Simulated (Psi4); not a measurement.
**Single-point calculation of AlO**

AlO (oxoaluminum), multiplicity 2, SMILES [O]=[Al], computed with HF/def2-SVP, UHF (Psi4 1.11).

The run did not end well. The geometry comes from this level: GFN2-xTB.

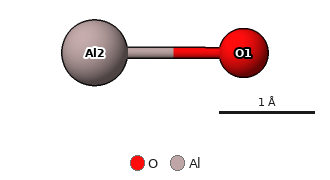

**Figure 1.** The structure (ball-and-stick view, seen on its broad side; atoms are numbered from 1 in the order of the input). Sticks mark near contacts. Bond lengths as drawn: Al–O 1.57 Å.

The input (run.py)
```python
import psi4

psi4.set_memory(1600000000)
psi4.set_num_threads(1)
psi4.set_output_file('run.log', False)

molecule = psi4.geometry("""
0 2
O      0.00000000     0.00000000     0.00000000
Al     0.00000000     0.00000000     2.96696450
units bohr
symmetry c1
""")

psi4.set_options({
    'reference': 'uhf',
    'puream': True,
    'e_convergence': 1e-09,
    'd_convergence': 1e-06,
    'scf_type': 'pk',
    'maxiter': 100,
    'soscf': True,
    'soscf_start_convergence': 0.001,
})

result, w = psi4.energy('scf/def2-SVP', return_wfn=True)
print('E =', round(result, 9))
for k, v in sorted(psi4.core.scalar_variables().items()):
    print(f'{k:45s} {v:18.10f}')
```

Run as:
```bash
python run.py
```

Log
```
h
    h
    h

    -----------------------------------------------------------------------

    Memory:     1.5 GiB
    Threads:    1
                ecpint, einsums, f̶o̶r̶t̶e̶, gauxc, gcp, g̶d̶m̶a̶, geometric, g̶p̶u̶_̶d̶f̶c̶c̶,
                i̶n̶t̶e̶g̶r̶a̶t̶o̶r̶x̶x̶, i̶p̶i̶, libefp, m̶d̶i̶, m̶p̶2̶d̶, m̶r̶c̶c̶, ooo,
                o̶p̶e̶n̶f̶e̶r̶m̶i̶o̶n̶p̶s̶i̶4̶, pcmsolver, p̶s̶i̶4̶f̶o̶c̶k̶c̶i̶, p̶s̶i̶x̶a̶s̶,
                p̶y̶e̶i̶n̶s̶u̶m̶s̶, r̶e̶s̶p̶, s̶i̶m̶i̶n̶t̶, s̶n̶s̶m̶p̶2̶,
                v̶2̶r̶d̶m̶_̶c̶a̶s̶s̶c̶f̶

   => Loading Basis Set <=

    Name: DEF2-SVP
    Role: ORBITAL
    Keyword: BASIS

         ---------------------------------------------------------
                                   SCF
                              UHF Reference
                        1 Threads,   1525 MiB Core
         ---------------------------------------------------------

  ==> Geometry <==

    Molecular point group: c1
    Full point group: C_inf_v

    Geometry (in Bohr), charge = 0, multiplicity = 2:

       Center              X                  Y                   Z               Mass
    ------------   -----------------  -----------------  -----------------  -----------------
         O            0.000000000000     0.000000000000    -1.862723912913    15.994914619570
         AL           0.000000000000     0.000000000000     1.104240587087    26.981538530000

  Running in c1 symmetry.

  Rotational constants: A = ************  B =      0.68101  C =      0.68101 [cm^-1]
  Rotational constants: A = ************  B =  20416.07102  C =  20416.07102 [MHz]
  Nuclear repulsion =   35.052660724454242

  Charge       = 0
  Multiplicity = 2
  Electrons    = 21
  Nalpha       = 11
  Nbeta        = 10

  ==> Algorithm <==

  SCF Algorithm Type is PK.
  DIIS enabled.
  MOM disabled.
  Fractional occupation disabled.
  Guess Type is SAD.
  Energy threshold   = 1.00e-09
  Density threshold  = 1.00e-06
  Integral threshold = 1.00e-12

  ==> Primary Basis <==

  Basis Set: DEF2-SVP
    Blend: DEF2-SVP
    Number of shells: 14
    Number of basis functions: 32
    Number of Cartesian functions: 34
    Spherical Harmonics?: true
    Max angular momentum: 2

  ==> Integral Setup <==

  Using in-core PK algorithm.
   Calculation information:
      Number of atoms:                   2
      Number of AO shells:              14
      Number of primitives:             30
      Number of atomic orbitals:        34
      Number of basis functions:        32

      Integral cutoff                 1.00e-12
      Number of threads:                 1

  Performing in-core PK
  Using 279312 doubles for integral storage.
  We computed 5460 shell quartets total.
  Whereas there are 5565 unique shell quartets.

  ==> DiskJK: Disk-Based J/K Matrices <==

    J tasked:                  Yes
    K tasked:                  Yes
    wK tasked:                  No
    Memory [MiB]:             1144
    Schwarz Cutoff:          1E-12

  Minimum eigenvalue in the overlap matrix is 1.9823880912E-02.
  Reciprocal condition number of the overlap matrix is 6.3305389917E-03.
    Using symmetric orthogonalization.

  ==> Pre-Iterations <==

  SCF Guess: Superposition of Atomic Densities via on-the-fly atomic UHF (no occupation information).

   -------------------------
    Irrep   Nso     Nmo
   -------------------------
     A         32      32
   -------------------------
    Total      32      32
   -------------------------

  ==> Iterations <==

                        Total Energy        Delta E     RMS |[F,P]|

   @UHF iter SAD:  -315.62532093406548   -3.15625e+02   0.00000e+00
   @UHF iter   1:  -316.32340919295495   -6.98088e-01   2.20444e-02 DIIS/ADIIS
   @UHF iter   2:  -315.98599328652188    3.37416e-01   3.49297e-02 DIIS/ADIIS
   @UHF iter   3:  -316.57403816257607   -5.88045e-01   1.49576e-03 DIIS/ADIIS
   @UHF iter   4:  -316.57667353931095   -2.63538e-03   6.89814e-04 DIIS/ADIIS
   @UHF iter   5:  -316.57741948737117   -7.45948e-04   2.24636e-04 SOSCF, nmicro=5
   @UHF iter   6:  -316.57907887244255   -1.65939e-03   5.05879e-04 SOSCF, nmicro=5
Did not take a SOSCF step, using normal convergence methods
   @UHF iter   7:  -315.48575232420899    1.09333e+00   4.13802e-02 DIIS/ADIIS
   @UHF iter   8:  -316.57731010375238   -1.09156e+00   3.08274e-04 DIIS/ADIIS
   @UHF iter   9:  -316.57759264996349   -2.82546e-04   1.58815e-04 SOSCF, nmicro=5
   @UHF iter  10:  -316.57932099739833   -1.72835e-03   5.91066e-04 SOSCF, nmicro=5
   @UHF iter  11:  -316.58141191229436   -2.09091e-03   1.00523e-03 SOSCF, nmicro=5
   @UHF iter  12:  -316.58349200773443   -2.08010e-03   3.36579e-04 DIIS/ADIIS
   @UHF iter  13:  -316.57810906522491    5.38294e-03   5.21661e-04 SOSCF, nmicro=5
   @UHF iter  14:  -316.56210676018395    1.60023e-02   3.30967e-03 SOSCF, nmicro=5
   @UHF iter  15:  -316.58260409756048   -2.04973e-02   9.60244e-04 DIIS/ADIIS
   @UHF iter  16:  -316.57810642529341    4.49767e-03   5.31418e-04 SOSCF, nmicro=5
   @UHF iter  17:  -316.56401692724342    1.40895e-02   3.13044e-03 SOSCF, nmicro=5
   @UHF iter  18:  -316.58263791470546   -1.86210e-02   9.41528e-04 DIIS/ADIIS
   @UHF iter  19:  -316.57810163788974    4.53628e-03   5.29732e-04 SOSCF, nmicro=5
   @UHF iter  20:  -316.56316997542183    1.49317e-02   3.21328e-03 SOSCF, nmicro=5
   @UHF iter  21:  -316.58262207310418   -1.94521e-02   9.49413e-04 DIIS/ADIIS
   @UHF iter  22:  -316.57800819019502    4.61388e-03   4.07126e-04 SOSCF, nmicro=5
   @UHF iter  23:  -316.50407391472390    7.39343e-02   6.77946e-03 SOSCF, nmicro=5
   @UHF iter  24:  -316.57835186770922   -7.42780e-02   1.26053e-03 DIIS/ADIIS
   @UHF iter  25:  -316.57875508212680   -4.03214e-04   5.91739e-04 DIIS/ADIIS
   @UHF iter  26:  -316.57927064454259   -5.15562e-04   5.71319e-04 SOSCF, nmicro=5
   @UHF iter  27:  -316.08424431931371    4.95026e-01   2.45072e-02 SOSCF, nmicro=5
   @UHF iter  28:  -316.39765335241077   -3.13409e-01   1.07784e-02 DIIS/ADIIS
   @UHF iter  29:  -316.57874140409393   -1.81088e-01   6.70006e-04 DIIS/ADIIS
   @UHF iter  30:  -316.57842064517922    3.20759e-04   4.03219e-04 SOSCF, nmicro=5
   @UHF iter  31:  -315.78973526533883    7.88685e-01   1.79217e-02 SOSCF, nmicro=5
   @UHF iter  32:  -316.27104964713919   -4.81314e-01   8.55347e-03 DIIS/ADIIS
   @UHF iter  33:  -316.57828348635906   -3.07234e-01   3.43165e-04 DIIS/ADIIS
   @UHF iter  34:  -316.57715274152878    1.13074e-03   5.45111e-04 SOSCF, nmicro=5
   @UHF iter  35:  -316.57818370825987   -1.03097e-03   2.60617e-04 SOSCF, nmicro=5
   @UHF iter  36:  -316.57352599793592    4.65771e-03   1.93045e-03 SOSCF, nmicro=5
   @UHF iter  37:  -316.58270444559952   -9.17845e-03   1.09911e-03 DIIS/ADIIS
   @UHF iter  38:  -316.57696592151086    5.73852e-03   6.61388e-04 DIIS/ADIIS
   @UHF iter  39:  -316.57694762508186    1.82964e-05   6.65237e-04 SOSCF, nmicro=5
   @UHF iter  40:  -316.57806408812797   -1.11646e-03   2.47112e-04 SOSCF, nmicro=5
   @UHF iter  41:  -316.57453143472441    3.53265e-03   1.76226e-03 SOSCF, nmicro=5
   @UHF iter  42:  -316.58246653120631   -7.93510e-03   1.15308e-03 DIIS/ADIIS
   @UHF iter  43:  -316.57696976377281    5.49677e-03   6.54379e-04 DIIS/ADIIS
   @UHF iter  44:  -316.57712367159206   -1.53908e-04   6.00846e-04 SOSCF, nmicro=5
   @UHF iter  45:  -316.57817724374672   -1.05357e-03   2.57338e-04 SOSCF, nmicro=5
   @UHF iter  46:  -316.57310603429676    5.07121e-03   1.95798e-03 SOSCF, nmicro=5
   @UHF iter  47:  -316.58269877742134   -9.59274e-03   1.11023e-03 DIIS/ADIIS
   @UHF iter  48:  -316.57708140331727    5.61737e-03   6.21450e-04 DIIS/ADIIS
   @UHF iter  49:  -316.57773952896014   -6.58126e-04   3.14370e-04 SOSCF, nmicro=5
   @UHF iter  50:  -316.57896372083701   -1.22419e-03   3.52219e-04 SOSCF, nmicro=5
Did not take a SOSCF step, using normal convergence methods
   @UHF iter  51:  -315.08985857498260    1.48911e+00   4.24012e-02 DIIS/ADIIS
   @UHF iter  52:  -316.57927880148219   -1.48942e+00   5.49961e-04 DIIS/ADIIS
   @UHF iter  53:  -316.57785401935905    1.42478e-03   2.12306e-04 SOSCF, nmicro=5
   @UHF iter  54:  -316.57933481700081   -1.48080e-03   4.47648e-04 SOSCF, nmicro=5
Did not take a SOSCF step, using normal convergence methods
   @UHF iter  55:  -315.32400302763961    1.25533e+00   4.39481e-02 DIIS/ADIIS
   @UHF iter  56:  -316.57935011353607   -1.25535e+00   5.54146e-04 DIIS/ADIIS
   @UHF iter  57:  -316.57833472738241    1.01539e-03   1.58002e-04 SOSCF, nmicro=5
   @UHF iter  58:  -315.91815484942367    6.60180e-01   1.48508e-02 SOSCF, nmicro=5
   @UHF iter  59:  -315.94174535389527   -2.35905e-02   3.06558e-02 DIIS/ADIIS
   @UHF iter  60:  -316.57915828816272   -6.37413e-01   4.96147e-04 DIIS/ADIIS
   @UHF iter  61:  -316.57800824976118    1.15004e-03   2.89391e-04 SOSCF, nmicro=5
   @UHF iter  62:  -316.57999007836622   -1.98183e-03   6.08373e-04 SOSCF, nmicro=5
   @UHF iter  63:  -316.52904640227126    5.09437e-02   6.37179e-03 SOSCF, nmicro=5
   @UHF iter  64:  -316.57958087799597   -5.05345e-02   1.60669e-03 DIIS/ADIIS
   @UHF iter  65:  -316.57832922169149    1.25166e-03   4.05016e-04 DIIS/ADIIS
   @UHF iter  66:  -316.57817505039873    1.54171e-04   3.21123e-04 SOSCF, nmicro=5
   @UHF iter  67:  -316.30717280297461    2.71002e-01   1.12168e-02 SOSCF, nmicro=5
   @UHF iter  68:  -316.46811062808564   -1.60938e-01   8.36033e-03 DIIS/ADIIS
   @UHF iter  69:  -316.57825377862650   -1.10143e-01   5.36149e-04 DIIS/ADIIS
   @UHF iter  70:  -316.57828308998870   -2.93114e-05   1.44516e-04 SOSCF, nmicro=5
   @UHF iter  71:  -316.49304853205297    8.52346e-02   6.81279e-03 SOSCF, nmicro=5
   @UHF iter  72:  -316.58063658533075   -8.75881e-02   1.77569e-03 DIIS/ADIIS
   @UHF iter  73:  -316.57845981566356    2.17677e-03   2.13948e-04 DIIS/ADIIS
   @UHF iter  74:  -316.57871912739381   -2.59312e-04   2.01228e-04 SOSCF, nmicro=5
   @UHF iter  75:  -316.52070029938528    5.80188e-02   6.70325e-03 SOSCF, nmicro=5
   @UHF iter  76:  -316.56902309378876   -4.83228e-02   1.82274e-03 DIIS/ADIIS
   @UHF iter  77:  -316.57880681372365   -9.78372e-03   2.15598e-04 DIIS/ADIIS
   @UHF iter  78:  -316.57922293070436   -4.16117e-04   1.48095e-04 SOSCF, nmicro=5
   @UHF iter  79:  -316.57196624908693    7.25668e-03   1.48066e-03 SOSCF, nmicro=5
   @UHF iter  80:  -316.57696244036202   -4.99619e-03   3.29831e-04 DIIS/ADIIS
   @UHF iter  81:  -316.57925393692096   -2.29150e-03   2.66488e-04 SOSCF, nmicro=5
   @UHF iter  82:  -316.55408408989149    2.51698e-02   3.57665e-03 SOSCF, nmicro=5
   @UHF iter  83:  -316.57481235744410   -2.07283e-02   9.45550e-04 DIIS/ADIIS
   @UHF iter  84:  -316.57979257694171   -4.98022e-03   3.02074e-04 SOSCF, nmicro=5
   @UHF iter  85:  -316.57019470168734    9.59788e-03   1.77490e-03 SOSCF, nmicro=5
   @UHF iter  86:  -316.57721194699172   -7.01725e-03   4.21725e-04 DIIS/ADIIS
   @UHF iter  87:  -316.57939727187630   -2.18532e-03   4.00380e-04 SOSCF, nmicro=5
   @UHF iter  88:  -315.96842867782681    6.10969e-01   2.97603e-02 SOSCF, nmicro=5
   @UHF iter  89:  -316.44269536436633   -4.74267e-01   5.01986e-03 DIIS/ADIIS
   @UHF iter  90:  -316.57943220452654   -1.36737e-01   4.25311e-04 DIIS/ADIIS
   @UHF iter  91:  -316.57922696982644    2.05235e-04   3.28270e-04 SOSCF, nmicro=5
Did not take a SOSCF step, using normal convergence methods
   @UHF iter  92:  -315.02637847322239    1.55285e+00   5.02351e-02 DIIS/ADIIS
   @UHF iter  93:  -316.57883620481186   -1.55246e+00   2.87968e-04 DIIS/ADIIS
   @UHF iter  94:  -316.57869853580098    1.37669e-04   3.77067e-04 SOSCF, nmicro=5
   @UHF iter  95:  -316.58135664303398   -2.65811e-03   1.22625e-03 SOSCF, nmicro=5
   @UHF iter  96:  -316.58347844706446   -2.12180e-03   3.43594e-04 DIIS/ADIIS
   @UHF iter  97:  -316.57924954246499    4.22890e-03   3.51669e-04 SOSCF, nmicro=5
   @UHF iter  98:  -316.47393531260906    1.05314e-01   9.52678e-03 SOSCF, nmicro=5
   @UHF iter  99:  -316.56047495172157   -8.65396e-02   4.31179e-03 DIIS/ADIIS
   @UHF iter 100:  -316.57890816717736   -1.84332e-02   1.53826e-04 DIIS/ADIIS

PsiException: Could not converge SCF iterations in 100 iterations.

  Failed to converge.
```

Standard output
```
Traceback (most recent call last):
  [frames left out]
psi4.driver.p4util.exceptions.SCFConvergenceError: Could not converge SCF iterations in 100 iterations.
```

What the run reported

```tsv
quantity	value
outcome	not converged
hardware	1 thread of INTEL XEON PLATINUM @ 2.30GHz (Emerald Rapids), 24 GiB of memory available, shared host
wall time	1.9 s
peak memory	0.18 GiB
```

Diagnosis

The run did not converge: “psi4.driver.p4util.exceptions.SCFConvergenceError: Could not converge SCF iterations in 100 iterations.” Its last values are not results.
